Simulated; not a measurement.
## Nudged elastic band of ZrH5BrO4 (part 2 of 2)

ZrH5BrO4; RKS PBE/def2-SVP. It belongs to a series of runs on one base structure; here: band between the two ends.

Geometry of the input (Å):
```
Zr -0.2352  -0.2932  0.0368
O  -0.0183  0.2250  1.9705
H  -0.3403  -0.0667  2.8397
O  1.5143  -0.5527  -0.7313
H  2.3943  -0.4303  -1.1116
O  -1.1886  1.1081  -0.8824
H  -1.4915  1.9123  -1.3236
O  -1.2523  -1.9363  -0.0325
H  -1.6827  -2.7314  -0.3747
Br 1.7376  2.7886  2.1003
H  0.8849  1.5509  2.1521
```

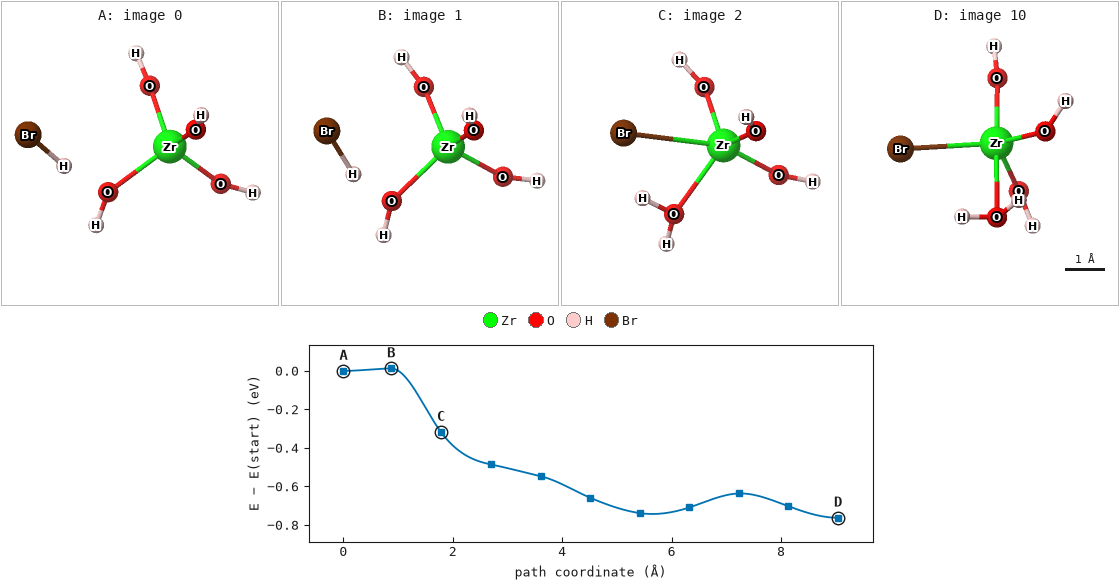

*Images of the last band (counted from 0; ball-and-stick, seen at a tilt) above the energy along the path; the line is a cubic interpolation that uses the forces.*

The highest image is number 1, 0.013 eV above the start and 0.775 eV above the end (the climbing image); the end lies 0.762 eV below the start. A further maximum stands at image 8, −0.636 eV from the start, so the path isn't one elementary step. The path is 9.04 Å long. The band converged in 28 iterations.

```
Total energy: -79570.10323526 eV, -2924.1473593427 hartree
Atom 0 at    -0.213148    -0.256204     0.103031 Å, force     0.001965    -0.001185     0.006341 eV/Å
Atom 1 at    -0.039951     0.179705     2.091657 Å, force    -0.002782    -0.005847    -0.004429 eV/Å
Atom 2 at    -0.341839    -0.137785     2.959183 Å, force     0.000554     0.000439     0.000133 eV/Å
Atom 3 at     1.524239    -0.574330    -0.679319 Å, force     0.000646     0.000192     0.000890 eV/Å
Atom 4 at     2.397778    -0.268035    -0.963605 Å, force    -0.000232    -0.000284    -0.000475 eV/Å
Atom 5 at    -1.187481     1.136992    -0.818621 Å, force    -0.005671    -0.001489    -0.003490 eV/Å
Atom 6 at    -1.236456     2.051064    -1.135132 Å, force     0.004074     0.002052     0.002153 eV/Å
Atom 7 at    -1.249705    -1.882500    -0.012660 Å, force    -0.000753     0.000400    -0.000908 eV/Å
Atom 8 at    -1.608583    -2.686199    -0.413326 Å, force    -0.000270    -0.000181     0.000425 eV/Å
Atom 9 at     1.539210     2.608993     1.467183 Å, force    -0.005825    -0.005277     0.004867 eV/Å
Atom 10 at     0.738138     1.402700     2.044709 Å, force     0.008293     0.011180    -0.005507 eV/Å
Dipole moment:    -0.301769    -0.554424    -0.107957 e Å
this run last wrote the band of iteration 28 to [file]
```

The last band as extended XYZ (Å, eV, eV/Å):
```
11
Properties=species:S:1:pos:R:3:forces:R:3 image=0 energy=-79570.11624
Zr   -0.2352   -0.2932    0.0368   -0.0001  -0.0019   0.0042
O    -0.0183    0.2250    1.9705   -0.0029   0.0000   0.0124
H    -0.3403   -0.0667    2.8397    0.0031  -0.0009  -0.0099
O     1.5143   -0.5527   -0.7313   -0.0016   0.0045  -0.0029
H     2.3943   -0.4303   -1.1116    0.0003  -0.0038   0.0007
O    -1.1886    1.1081   -0.8824    0.0047   0.0014  -0.0011
H    -1.4915    1.9123   -1.3236   -0.0020   0.0001  -0.0002
O    -1.2523   -1.9363   -0.0325   -0.0010  -0.0050  -0.0037
H    -1.6827   -2.7314   -0.3747    0.0005   0.0036   0.0021
Br    1.7376    2.7886    2.1003   -0.0130  -0.0166   0.0002
H     0.8849    1.5509    2.1521    0.0120   0.0186  -0.0019
11
Properties=species:S:1:pos:R:3:forces:R:3 image=1 energy=-79570.10315
Zr   -0.2131   -0.2562    0.1030    0.0020  -0.0012   0.0063
O    -0.0400    0.1797    2.0917   -0.0028  -0.0058  -0.0044
H    -0.3418   -0.1378    2.9592    0.0006   0.0004   0.0001
O     1.5242   -0.5743   -0.6793    0.0006   0.0002   0.0009
H     2.3978   -0.2680   -0.9636   -0.0002  -0.0003  -0.0005
O    -1.1875    1.1370   -0.8186   -0.0057  -0.0015  -0.0035
H    -1.2365    2.0511   -1.1351    0.0041   0.0021   0.0022
O    -1.2497   -1.8825   -0.0127   -0.0008   0.0004  -0.0009
H    -1.6086   -2.6862   -0.4133   -0.0003  -0.0002   0.0004
Br    1.5392    2.6090    1.4672   -0.0058  -0.0053   0.0049
H     0.7381    1.4027    2.0447    0.0083   0.0112  -0.0055
11
Properties=species:S:1:pos:R:3:forces:R:3 image=2 energy=-79570.43341
Zr   -0.0757   -0.0608    0.0723    0.0712   0.1059  -0.0155
O     0.0316    0.1403    2.2673    0.0299  -0.0296   0.0924
H    -0.4687   -0.0803    3.0711   -0.0653   0.0102   0.0574
O     1.5654   -0.6078   -0.7966    0.0194  -0.0051  -0.0605
H     2.4119   -0.2019   -1.0421    0.0080   0.0371  -0.0435
O    -1.2350    1.1440   -0.9119   -0.0250   0.0097  -0.0469
H    -1.1622    2.0671   -1.2046    0.0451   0.0217  -0.0233
O    -1.1297   -1.6902    0.0754    0.0725   0.0972   0.0326
H    -1.5000   -2.5415   -0.2029    0.0445   0.0878   0.0889
Br    1.3616    2.3456    1.0209   -0.0896  -0.1440  -0.2167
H     0.5231    1.0599    2.2944   -0.1108  -0.1909   0.1351
11
Properties=species:S:1:pos:R:3:forces:R:3 image=3 energy=-79570.60170
Zr    0.0480    0.0734    0.0697   -0.0116  -0.0008  -0.0143
O     0.0430    0.0495    2.3795    0.0104  -0.0175   0.0112
H    -0.6959   -0.2442    2.9452   -0.0157  -0.0080  -0.0226
O     1.5459   -0.5754   -0.9780   -0.0003   0.0337  -0.0035
H     2.3373   -0.2068   -1.4012   -0.0030  -0.0276  -0.0397
O    -1.1854    1.1287   -1.0080    0.0403   0.0013   0.0084
H    -1.0771    1.9892   -1.4465   -0.0007  -0.0047  -0.0166
O    -1.0377   -1.5201    0.4053   -0.0101   0.0174   0.0085
H    -1.4018   -2.3456    0.0540    0.0193   0.0067   0.0286
Br    1.3677    2.2871    0.9644   -0.0195  -0.0027   0.0049
H     0.3782    0.9385    2.6585   -0.0092   0.0020   0.0352
11
Properties=species:S:1:pos:R:3:forces:R:3 image=4 energy=-79570.66302
Zr    0.1517    0.2132    0.1055    0.0245   0.0064  -0.0214
O     0.1459    0.0303    2.4198    0.0283  -0.0300   0.0039
H    -0.6259   -0.4727    2.7509    0.0055  -0.0265  -0.0165
O     1.5796   -0.6037   -0.9094    0.0099   0.0213   0.0244
H     2.2647   -0.5059   -1.5868   -0.0213  -0.0067  -0.0232
O    -1.0453    1.1216   -1.0978    0.0222  -0.0163  -0.0156
H    -1.4337    1.8236   -1.6366    0.0132  -0.0085  -0.0182
O    -0.9835   -1.3442    0.6517   -0.0121   0.0132   0.0001
H    -1.3138   -1.9788   -0.0089   -0.0352   0.0151   0.0355
Br    1.3225    2.4140    1.0546   -0.0333   0.0238   0.0190
H     0.2599    0.8770    2.9001   -0.0015   0.0083   0.0120
11
Properties=species:S:1:pos:R:3:forces:R:3 image=5 energy=-79570.77448
Zr    0.1683    0.2749    0.1214    0.0014   0.0264   0.0139
O     0.4080   -0.1060    2.4249    0.0345  -0.0445   0.0030
H    -0.4043   -0.6320    2.6007    0.0215  -0.0304  -0.0117
O     1.6964   -0.5500   -0.7371    0.0045   0.0041   0.0169
H     2.1737   -0.5696   -1.5810   -0.0006  -0.0090   0.0065
O    -0.8812    1.0320   -1.3054    0.0392  -0.0039  -0.0272
H    -1.4075    1.6949   -1.7736   -0.0010  -0.0196  -0.0146
O    -1.0929   -1.1688    0.7208   -0.0092   0.0283  -0.0008
H    -1.5627   -1.7589    0.1062   -0.0446   0.0285   0.0294
Br    0.8627    2.6117    1.1557   -0.0594   0.0302   0.0072
H     0.3617    0.7460    2.9105    0.0138  -0.0101  -0.0226
11
Properties=species:S:1:pos:R:3:forces:R:3 image=6 energy=-79570.85440
Zr    0.1332    0.3603    0.1115    0.0006  -0.0276  -0.0278
O     0.6793   -0.2735    2.3358    0.0097  -0.0004  -0.0095
H    -0.1309   -0.8264    2.4453    0.0156  -0.0022   0.0055
O     1.7375   -0.3867   -0.6709   -0.0035   0.0175   0.0079
H     2.2699   -0.5640   -1.4599   -0.0017  -0.0075   0.0092
O    -0.8776    1.0176   -1.3904   -0.0105   0.0077   0.0083
H    -1.4768    1.5498   -1.9317    0.0139  -0.0100  -0.0242
O    -1.1540   -1.0325    0.7665   -0.0014   0.0238  -0.0067
H    -1.8399   -1.4793    0.2428   -0.0161   0.0056   0.0073
Br    0.4281    2.6714    1.3200   -0.0203  -0.0012   0.0175
H     0.5535    0.5376    2.8740    0.0137  -0.0056   0.0126
11
Properties=species:S:1:pos:R:3:forces:R:3 image=7 energy=-79570.82517
Zr   -0.0276    0.3457    0.1154   -0.0048  -0.0022   0.0405
O     0.8259   -0.3932    2.2409    0.0174  -0.0078   0.0092
H     0.0403   -0.7680    2.6888   -0.0062  -0.0501  -0.0295
O     1.6740   -0.2526   -0.5998    0.0031  -0.0019  -0.0243
H     2.2323   -0.3460   -1.3848    0.0155  -0.0163  -0.0100
O    -0.9144    1.0400   -1.4454    0.0002   0.0054   0.0125
H    -1.2927    1.5415   -2.1798   -0.0205  -0.0110   0.0090
O    -1.2863   -1.0656    0.7013    0.0297   0.0119  -0.0166
H    -2.0155   -1.5109    0.2393    0.0079   0.0189   0.0148
Br    0.0417    2.5598    1.5279    0.0225   0.0180  -0.0178
H     1.0443    0.4238    2.7393   -0.0648   0.0352   0.0120
11
Properties=species:S:1:pos:R:3:forces:R:3 image=8 energy=-79570.75249
Zr   -0.1338    0.3440    0.1181    0.0211   0.0256   0.0152
O     0.8031   -0.4972    2.1960    0.0040  -0.0202   0.0168
H     0.1139   -0.4087    2.8848   -0.0034  -0.0031  -0.0103
O     1.6495   -0.1946   -0.4832    0.0079  -0.0080   0.0005
H     2.1401   -0.1659   -1.3195   -0.0052   0.0018  -0.0069
O    -0.8326    1.1333   -1.4918   -0.0019  -0.0029  -0.0012
H    -1.2682    1.6053   -2.2131   -0.0003   0.0017   0.0001
O    -1.4383   -1.0423    0.5276   -0.0018  -0.0068   0.0170
H    -2.0005   -1.7892    0.2793    0.0010  -0.0001  -0.0057
Br   -0.2097    2.4632    1.6557   -0.0075   0.0093  -0.0084
H     1.4987    0.1265    2.4891   -0.0138   0.0028  -0.0170
11
Properties=species:S:1:pos:R:3:forces:R:3 image=9 energy=-79570.81851
Zr   -0.2112    0.3414    0.1363   -0.0195   0.0042  -0.0060
O     0.7330   -0.5361    2.1975   -0.0101  -0.0001   0.0013
H     0.3702    0.0627    2.8861    0.0287   0.0680   0.0011
O     1.6338   -0.1576   -0.3531    0.0100  -0.0072   0.0318
H     2.0946   -0.0740   -1.2047   -0.0086   0.0072   0.0138
O    -0.7797    1.2266   -1.4778    0.0095   0.0068   0.0047
H    -1.2710    1.6605   -2.1878    0.0122   0.0019  -0.0052
O    -1.5113   -1.0694    0.3558   -0.0317   0.0060  -0.0175
H    -1.9511   -1.9293    0.3341    0.0135  -0.0201   0.0080
Br   -0.4666    2.3497    1.8082   -0.0306  -0.0101   0.0115
H     1.6815   -0.3001    2.1485    0.0265  -0.0567  -0.0434
11
Properties=species:S:1:pos:R:3:forces:R:3 image=10 energy=-79570.87822
Zr   -0.3293    0.3817    0.1391   -0.0129   0.0028  -0.0126
O     0.6399   -0.5879    2.1406    0.0045   0.0067   0.0040
H     0.6510    0.1786    2.7552   -0.0016  -0.0029   0.0070
O     1.5649   -0.1276   -0.2186    0.0007  -0.0003  -0.0026
H     2.0762    0.0050   -1.0347    0.0035  -0.0010   0.0007
O    -0.8191    1.2721   -1.4935   -0.0012   0.0004   0.0052
H    -1.1370    1.7751   -2.2549    0.0024  -0.0036   0.0018
O    -1.6029   -1.0884    0.2555    0.0091   0.0046   0.0050
H    -1.6410   -1.9289    0.7401   -0.0039  -0.0004  -0.0032
Br   -0.6210    2.3127    1.8733    0.0008  -0.0041  -0.0013
H     1.5404   -0.6178    1.7410   -0.0014  -0.0024  -0.0040
```

Summary:

| quantity | value |
| --- | --- |
| outcome | converged |
| highest image above the start | 0.013 eV |
| highest image above the end | 0.775 eV |
| wall time | 9.9 min (CPU time 37 min) |
| peak memory | 0.23 GiB |

Remarks:

Whether the highest image is a saddle point, and of what order, was not checked.

Hardware: 4 threads of Arm Neoverse V1. The host was shared, and the program was a development build.
